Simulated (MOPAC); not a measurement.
Run report: BBr$_{2}$F, geometry relaxation

- system: BBr$_{2}$F, SMILES FB(Br)Br
- method: PM7-, closed shell (MOPAC 23.2.5)

The atoms were displaced at random from an optimised geometry.

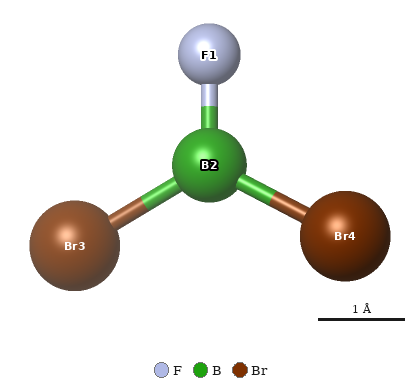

*The structure as given in the input (ball-and-stick view, seen at a tilt; atoms are numbered from 1 in the order of the input).*

Results in brief

| quantity | value |
| --- | --- |
| outcome | converged |
| total energy | −35.663895 hartree |
| dispersion energy | 0.000000 hartree |
| heat of formation | −122.27 kcal/mol |
| basis functions | 26 |
| largest force | 0.001 eV/Å |
| HOMO | −10.57 eV |
| LUMO | −2.05 eV |
| dipole moment | 0.19 D |
| hardware | 1 thread of Intel Xeon @ 2.90GHz (Ice Lake), 64 GiB of memory available, shared host |
| peak memory | 0.087 GiB |

MOPAC's energies along a path are heats of formation.

The input (bbr2f.mop)
```
PM7- DISP EF GRADIENTS GNORM=0.05 CYCLES=300 BONDS THREADS=1 AUX(PRECISION=6)
optimise of BBr2F

F 1.297467 1 0.464446 1 0.363092 1
B 0.106398 1 0.042816 1 0.042702 1
Br -0.473501 1 -1.607629 1 0.704556 1
Br -0.943110 1 1.115007 1 -1.094526 1
```

Command:
```bash
mopac bbr2f.mop
```

Output
```
MOPAC v23.2.5
PM7- CALCULATION RESULTS

 *  PM7        - The PM7 Hamiltonian to be used
 *  EF         - USE EF ROUTINE FOR MINIMUM SEARCH
 *  THREADS=1  - MULTI-THREADING NOT USED
 *  CYCLES=    - DO A MAXIMUM OF 300 STEPS
 *  GNORM      - EXIT WHEN GRADIENT NORM DROPS BELOW 0.050
 *  AUX        - OUTPUT AUXILIARY INFORMATION
 *  GRADIENTS  - ALL GRADIENTS TO BE PRINTED
 *  DISP       - PRINT DISPERSION AND HYDROGEN BOND ENERGIES
 *  BONDS      - FINAL BOND-ORDER MATRIX TO BE PRINTED
PM7- DISP EF GRADIENTS GNORM=0.05 CYCLES=300 BONDS THREADS=1 AUX(PRECISION=6)
 optimise of BBr2F

   ATOM   CHEMICAL          X               Y               Z
  NUMBER   SYMBOL      (ANGSTROMS)     (ANGSTROMS)     (ANGSTROMS)

     1       F          1.29746700  *   0.46444600  *   0.36309200  *
     2       B          0.10639800  *   0.04281600  *   0.04270200  *
     3      Br         -0.47350100  *  -1.60762900  *   0.70455600  *
     4      Br         -0.94311000  *   1.11500700  *  -1.09452600  *

          CARTESIAN COORDINATES

    NO.       ATOM           X           Y           Z

     1         F          1.2975      0.4644      0.3631
     2         B          0.1064      0.0428      0.0427
     3        Br         -0.4735     -1.6076      0.7046
     4        Br         -0.9431      1.1150     -1.0945

           Empirical Formula: F B Br2  =     4 atoms

      MOLECULAR POINT GROUP   :   C2v

      RHF CALCULATION, NO. OF DOUBLY OCCUPIED LEVELS = 12

          Geometry optimization using EF

          DIAGONAL MATRIX USED AS START HESSIAN
```

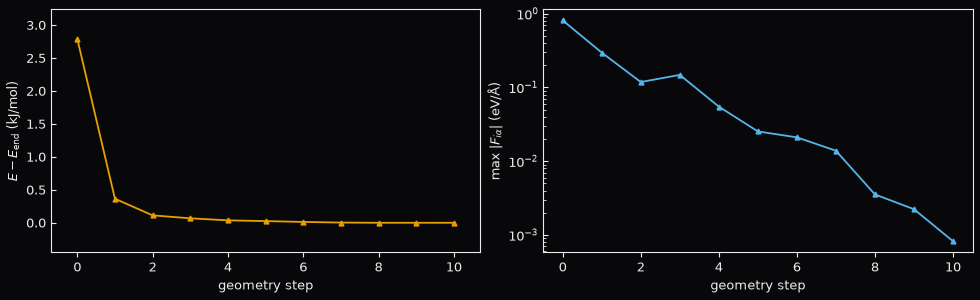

*Progress of the relaxation, step by step (steps are counted from 0).*

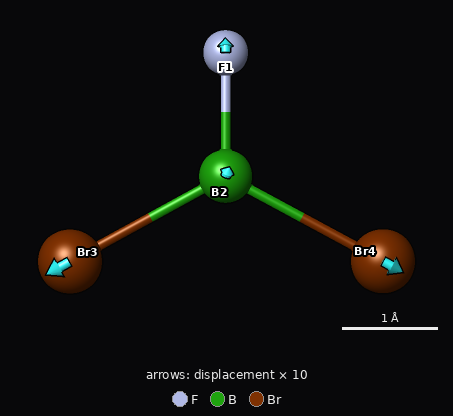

*The starting structure with the displacements as teal arrows, magnified 10 times (ball-and-stick view, seen on its broad side). The two geometries are laid on each other by the best rigid fit.*

The energy falls by 2.79 kJ/mol in 10 geometry steps. The largest force component goes from 0.81 to 0.00082 eV/Å. Br3 moves most after the best rigid fit: 0.031 Å. By element the largest moves are Br 0.031 Å, F 0.017 Å, B 0.013 Å. Among the contacts that change: B2–Br3 1.870 → 1.910 Å, B2–Br4 1.883 → 1.910 Å, F1–B2 1.303 → 1.309 Å. (Atoms are counted from 1 in the order of the input.)

```
 CYCLE:     1 TIME:   0.008 TIME LEFT:  2.00D  GRAD.:    30.113 HEAT: -121.5987
 CYCLE:     2 TIME:   0.004 TIME LEFT:  2.00D  GRAD.:     9.921 HEAT: -122.1788
 CYCLE:     3 TIME:   0.000 TIME LEFT:  2.00D  GRAD.:     4.803 HEAT: -122.2392
 CYCLE:     4 TIME:   0.004 TIME LEFT:  2.00D  GRAD.:     4.497 HEAT: -122.2498
 CYCLE:     5 TIME:   0.004 TIME LEFT:  2.00D  GRAD.:     1.973 HEAT: -122.2572
 CYCLE:     6 TIME:   0.000 TIME LEFT:  2.00D  GRAD.:     1.171 HEAT: -122.2599
 CYCLE:     7 TIME:   0.004 TIME LEFT:  2.00D  GRAD.:     0.987 HEAT: -122.2630
 CYCLE:     8 TIME:   0.000 TIME LEFT:  2.00D  GRAD.:     0.480 HEAT: -122.2652
 CYCLE:     9 TIME:   0.004 TIME LEFT:  2.00D  GRAD.:     0.163 HEAT: -122.2660
 CYCLE:    10 TIME:   0.004 TIME LEFT:  2.00D  GRAD.:     0.098 HEAT: -122.2661
 CYCLE:    11 TIME:   0.000 TIME LEFT:  2.00D  GRAD.:     0.047 HEAT: -122.2661

     GRADIENT =  0.04723 IS LESS THAN CUTOFF =  0.05000

 -------------------------------------------------------------------------------
 PM7- DISP EF GRADIENTS GNORM=0.05 CYCLES=300 BONDS THREADS=1 AUX(PRECISION=6)
 optimise of BBr2F

     GEOMETRY OPTIMISED USING EIGENVECTOR FOLLOWING (EF).
     SCF FIELD WAS ACHIEVED

                              PM7- CALCULATION

          FINAL HEAT OF FORMATION =       -122.26606 KCAL/MOL =    -511.56120 KJ/MOL

          TOTAL ENERGY            =     -22379.43226 KCAL/MOL = ELECTRONIC ENERGY + CORE-CORE REPULSION
          ENERGY OF ATOMS         =      22257.16620 KCAL/MOL
                              SUM =       -122.26606 KCAL/MOL
          DISPERSION ENERGY       =          0.00000 KCAL/MOL
                              SUM =       -122.26606 KCAL/MOL = FINAL HEAT OF FORMATION

          TOTAL ENERGY            =       -970.46403 EV
          ELECTRONIC ENERGY       =      -1989.56353 EV
          CORE-CORE REPULSION     =       1019.09950 EV
          COSMO AREA              =        114.90 SQUARE ANGSTROMS
          COSMO VOLUME            =        101.86 CUBIC ANGSTROMS

          GRADIENT NORM           =          0.04723          =       0.02361 PER ATOM
          IONIZATION POTENTIAL    =         10.566173 EV
          HOMO LUMO ENERGIES (EV) =        -10.566 -2.046
          NO. OF FILLED LEVELS    =         12
          MOLECULAR WEIGHT        =        189.6164         POINT GROUP:  C2v

          MOLECULAR DIMENSIONS (Angstroms)

            Atom       Atom       Distance
           Br     4   Br     3     3.34678
            F     1   Br     4     2.23028
            B     2    F     1     0.00057

          SCF CALCULATIONS        =         12

          WALL-CLOCK TIME         =      0.039 SECONDS
          COMPUTATION TIME        =      0.027 SECONDS

       FINAL  POINT  AND  DERIVATIVES

   PARAMETER     ATOM    TYPE            VALUE        GRADIENT
      1          1  F    CARTESIAN X     1.316526      0.014447  KCAL/ANGSTROM
      2          1  F    CARTESIAN Y     0.473441      0.010442  KCAL/ANGSTROM
      3          1  F    CARTESIAN Z     0.369862     -0.010735  KCAL/ANGSTROM
      4          2  B    CARTESIAN X     0.123101     -0.016227  KCAL/ANGSTROM
      5          2  B    CARTESIAN Y     0.049195      0.018989  KCAL/ANGSTROM
      6          2  B    CARTESIAN Z     0.038240      0.013185  KCAL/ANGSTROM
      7          3 Br    CARTESIAN X    -0.478475     -0.014537  KCAL/ANGSTROM
      8          3 Br    CARTESIAN Y    -1.631851     -0.018143  KCAL/ANGSTROM
      9          3 Br    CARTESIAN Z     0.717093     -0.006813  KCAL/ANGSTROM
     10          4 Br    CARTESIAN X    -0.953573      0.016317  KCAL/ANGSTROM
     11          4 Br    CARTESIAN Y     1.132497     -0.011288  KCAL/ANGSTROM
     12          4 Br    CARTESIAN Z    -1.108723      0.004363  KCAL/ANGSTROM

   ATOM   CHEMICAL          X               Y               Z
  NUMBER   SYMBOL      (ANGSTROMS)     (ANGSTROMS)     (ANGSTROMS)

     1       F          1.31652614  *   0.47344096  *   0.36986196  *
     2       B          0.12310084  *   0.04919515  *   0.03824044  *
     3      Br         -0.47847478  *  -1.63185102  *   0.71709286  *
     4      Br         -0.95357322  *   1.13249662  *  -1.10872294  *

                             CARTESIAN COORDINATES

   1    F        1.316526137     0.473440965     0.369861955
   2    B        0.123100836     0.049195153     0.038240439
   3   Br       -0.478474782    -1.631851019     0.717092857
   4   Br       -0.953573221     1.132496624    -1.108722941

           Empirical Formula: F B Br2  =     4 atoms

      MOLECULAR POINT GROUP   :   C2v

                  EIGENVALUES
 -41.34790 -26.12491 -26.09441 -17.83419 -17.00582 -16.62058 -14.51612 -12.27057
 -11.61302 -11.02007 -10.68394 -10.56617  -2.04553  -0.03764   0.26221   2.36656
 252.94715 253.24623 253.30540 256.22046 256.22747 257.52828 257.55584 259.65062
 259.74958 260.02105

              NET ATOMIC CHARGES AND DIPOLE CONTRIBUTIONS

  ATOM NO.   TYPE          CHARGE      No. of ELECS.   s-Pop       p-Pop       d-Pop
    1          F          -0.262248        7.2622     1.94259     5.31965
    2          B           0.464163        2.5358     0.72900     1.80684
    3         Br          -0.100989        7.1010     1.92601     5.17257     0.00241
    4         Br          -0.100926        7.1009     1.92599     5.17253     0.00241
 DIPOLE           X         Y         Z       TOTAL
 POINT-CHG.    -0.690    -0.244    -0.191     0.756
 HYBRID         0.517     0.184     0.145     0.568
 SUM           -0.172    -0.060    -0.046     0.188

          ATOMIC ORBITAL ELECTRON POPULATIONS

     Atom    s        px        py        pz      x^2-y^2     xz        z^2       yz        xy
    1  F   1.94259   1.55337   1.89048   1.87579
    2  B   0.72900   0.61857   0.66673   0.52154
    3 Br   1.92601   1.89369   1.45890   1.81998   0.00067   0.00013   0.00029   0.00072   0.00061
    4 Br   1.92599   1.75677   1.74261   1.67315   0.00042   0.00055   0.00030   0.00066   0.00048

          BONDING CONTRIBUTION OF EACH M.O.

  0.2978  0.4637  0.5288  1.3178  0.2656  0.5323  1.2637  1.1159  0.5796  0.1649
  0.2786  0.1927 -1.3890 -1.9305 -1.9222 -1.7487 -0.0030 -0.0008 -0.0020 -0.0003
 -0.0002 -0.0002 -0.0006 -0.0024 -0.0004 -0.0013

            (VALENCIES)   BOND ORDERS

     1  F     (1.132)     2  B 1.048     4 Br 0.042     3 Br 0.042

     2  B     (3.373)     3 Br 1.163     4 Br 1.163     1  F 1.048

     3 Br     (1.248)     2  B 1.163     4 Br 0.043     1  F 0.042

     4 Br     (1.248)     2  B 1.163     3 Br 0.043     1  F 0.042

 *                    *
 * JOB ENDED NORMALLY *
 *                    *

 TOTAL JOB TIME:             0.04 SECONDS

 == MOPAC DONE ==
```

Trajectory as extended XYZ (Å, eV, eV/Å), 11 frames, from step=0 to step=10
```
4
Properties=species:S:1:pos:R:3:forces:R:3 step=0 energy=-5.27302
F     1.2975    0.4644    0.3631    0.4373   0.1643   0.1353
B     0.1064    0.0428    0.0427    0.2317   0.2267  -0.0620
Br   -0.4735   -1.6076    0.7046   -0.2781  -0.8112   0.3456
Br   -0.9431    1.1150   -1.0945   -0.3909   0.4202  -0.4189
4
Properties=species:S:1:pos:R:3:forces:R:3 step=1 energy=-5.29817
F     1.3104    0.4717    0.3671   -0.0790  -0.0204  -0.0187
B     0.1134    0.0543    0.0331    0.0343  -0.2142   0.1224
Br   -0.4741   -1.6451    0.7266    0.0534   0.2970  -0.1403
Br   -0.9514    1.1447   -1.1150   -0.0088  -0.0623   0.0366
4
Properties=species:S:1:pos:R:3:forces:R:3 step=2 energy=-5.30079
F     1.3094    0.4700    0.3657    0.0483   0.0185   0.0344
B     0.1141    0.0461    0.0445   -0.0376   0.0823  -0.1184
Br   -0.4737   -1.6368    0.7213   -0.0414  -0.0126   0.0024
Br   -0.9516    1.1403   -1.1132    0.0308  -0.0883   0.0817
4
Properties=species:S:1:pos:R:3:forces:R:3 step=3 energy=-5.30126
F     1.3098    0.4705    0.3680   -0.0409  -0.0097  -0.0106
B     0.1135    0.0474    0.0357    0.1480   0.0188   0.0527
Br   -0.4746   -1.6332    0.7196   -0.0403  -0.0408   0.0063
Br   -0.9506    1.1359   -1.1094   -0.0667   0.0317  -0.0484
4
Properties=species:S:1:pos:R:3:forces:R:3 step=4 energy=-5.30158
F     1.3096    0.4704    0.3674    0.0550   0.0243   0.0193
B     0.1158    0.0488    0.0376    0.0053  -0.0317   0.0044
Br   -0.4748   -1.6348    0.7203   -0.0245   0.0102  -0.0128
Br   -0.9512    1.1371   -1.1105   -0.0359  -0.0028  -0.0108
4
Properties=species:S:1:pos:R:3:forces:R:3 step=5 energy=-5.30169
F     1.3112    0.4710    0.3680    0.0077   0.0058   0.0062
B     0.1167    0.0477    0.0382    0.0253   0.0117  -0.0085
Br   -0.4752   -1.6349    0.7202   -0.0221   0.0076  -0.0110
Br   -0.9519    1.1372   -1.1109   -0.0109  -0.0251   0.0133
4
Properties=species:S:1:pos:R:3:forces:R:3 step=6 energy=-5.30183
F     1.3128    0.4717    0.3688    0.0011   0.0022   0.0021
B     0.1188    0.0475    0.0378    0.0208   0.0197  -0.0077
Br   -0.4761   -1.6338    0.7193   -0.0174  -0.0008  -0.0062
Br   -0.9525    1.1359   -1.1103   -0.0045  -0.0211   0.0118
4
Properties=species:S:1:pos:R:3:forces:R:3 step=7 energy=-5.30192
F     1.3177    0.4741    0.3711    0.0009  -0.0020  -0.0050
B     0.1257    0.0487    0.0366   -0.0139   0.0014   0.0087
Br   -0.4793   -1.6309    0.7165    0.0071  -0.0035   0.0007
Br   -0.9542    1.1314   -1.1081    0.0058   0.0041  -0.0043
4
Properties=species:S:1:pos:R:3:forces:R:3 step=8 energy=-5.30196
F     1.3162    0.4734    0.3701    0.0033   0.0002  -0.0010
B     0.1233    0.0486    0.0374   -0.0035   0.0035   0.0022
Br   -0.4783   -1.6318    0.7173   -0.0004  -0.0017  -0.0009
Br   -0.9536    1.1327   -1.1087    0.0007  -0.0020  -0.0002
4
Properties=species:S:1:pos:R:3:forces:R:3 step=9 energy=-5.30196
F     1.3162    0.4734    0.3700    0.0022   0.0001  -0.0004
B     0.1232    0.0488    0.0377   -0.0018   0.0022   0.0011
Br   -0.4783   -1.6319    0.7173   -0.0004  -0.0008  -0.0007
Br   -0.9536    1.1327   -1.1088    0.0000  -0.0015  -0.0001
4
Properties=species:S:1:pos:R:3:forces:R:3 step=10 energy=-5.30196
F     1.3165    0.4734    0.3699   -0.0006  -0.0005   0.0005
B     0.1231    0.0492    0.0382    0.0007  -0.0008  -0.0006
Br   -0.4785   -1.6319    0.7171    0.0006   0.0008   0.0003
Br   -0.9536    1.1325   -1.1087   -0.0007   0.0005  -0.0002
```

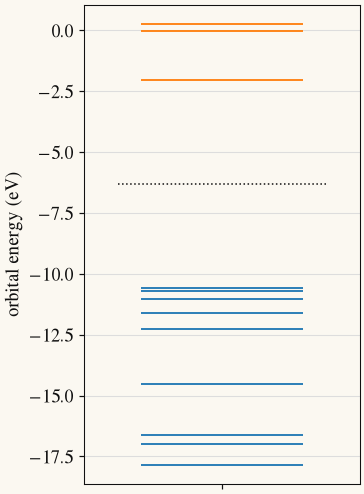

*Orbital energies near the frontier; the dotted line parts filled from empty levels, and levels within 0.02 eV of each other stand side by side.*

Highest filled −10.57 eV, lowest empty −2.05 eV, 8.52 eV apart.
